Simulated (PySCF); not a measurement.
# TeF (charge −1): what the fields show

| atom | x (Å) | y (Å) | z (Å) |
| --- | --- | --- | --- |
| Te | 0.0000 | 0.0000 | -0.2596 |
| F | 0.0000 | 0.0000 | 1.7754 |

Core potentials replace the inner electrons of Te.

Theory: PBE0/aug-cc-pVDZ(-PP), non-relativistic Hamiltonian with scalar-relativistic core potentials where named, at a bond length of 2.035 Å (PySCF 2.14.0).

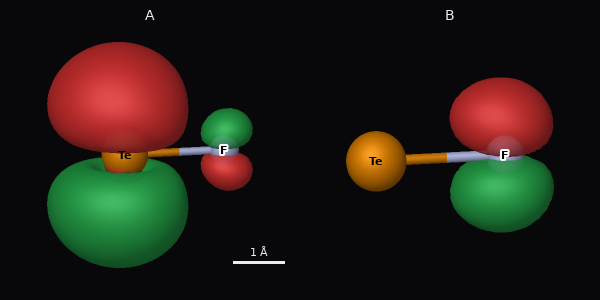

Figure 1. Two frontier orbitals, each drawn at the value that holds 80 % of its norm (green and red are the two phases), in no order; of a degenerate pair one member is drawn.

Question: Name the orbitals and rank them from lowest to highest energy.

Answer: Orbital B: π, occupied, −5.47 eV; mainly on F (95 %).
Orbital A: π, occupied, −0.41 eV; mainly on Te (95 %).

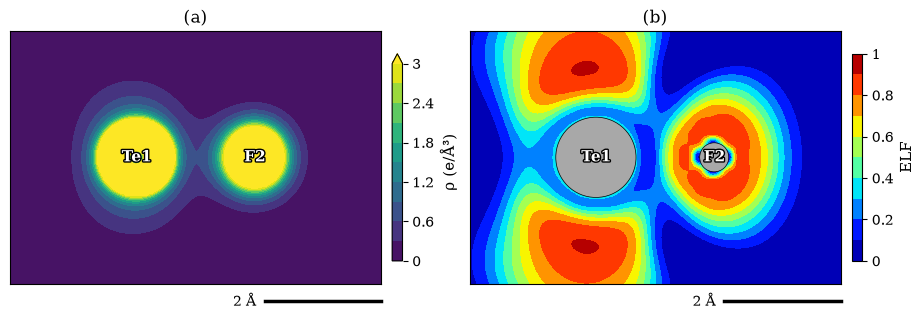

Figure 2. (a) electron density; (b) ELF on a plane that holds the molecular axis. Grey discs cover the atomic cores in the ELF map.

Question: Read the bonding off the picture.

Answer: Atoms in the plane: Te and F.
Te–F (2.03 Å): ρ at the midpoint is about 0.61 e/Å³; the ELF peaks at about 0.80 in the valence shell of F, 0.6 Å from its nucleus, and drops to about 0.15 between the two atoms.
The ELF also peaks beside Te1 and F2, away from the bonds: lone-pair regions.

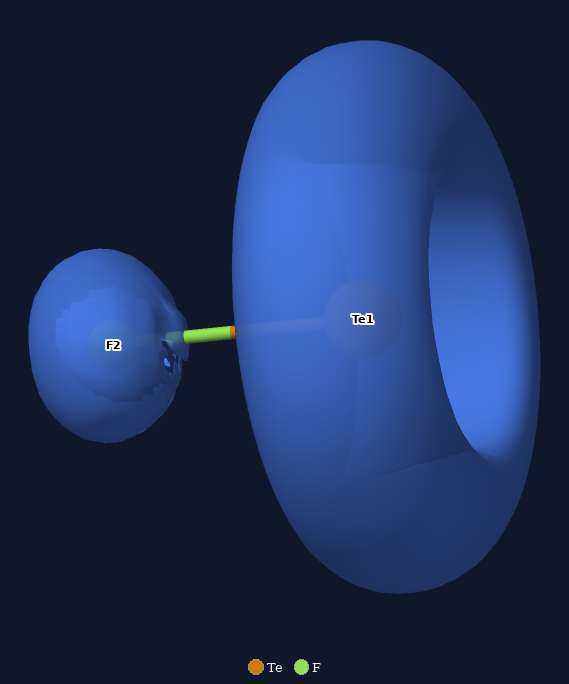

Figure 3. Isosurface of the electron localisation function at 0.8 (blue), seen from one side. Only the valence region is drawn (cores and ρ < 0.01 e/Å³ removed).

Question: Where are the electrons localised?

Answer: The ELF exceeds this value in one region wrapped around F (its lone pairs, merged into a ring or cap) and one region wrapped around Te (its valence shell).
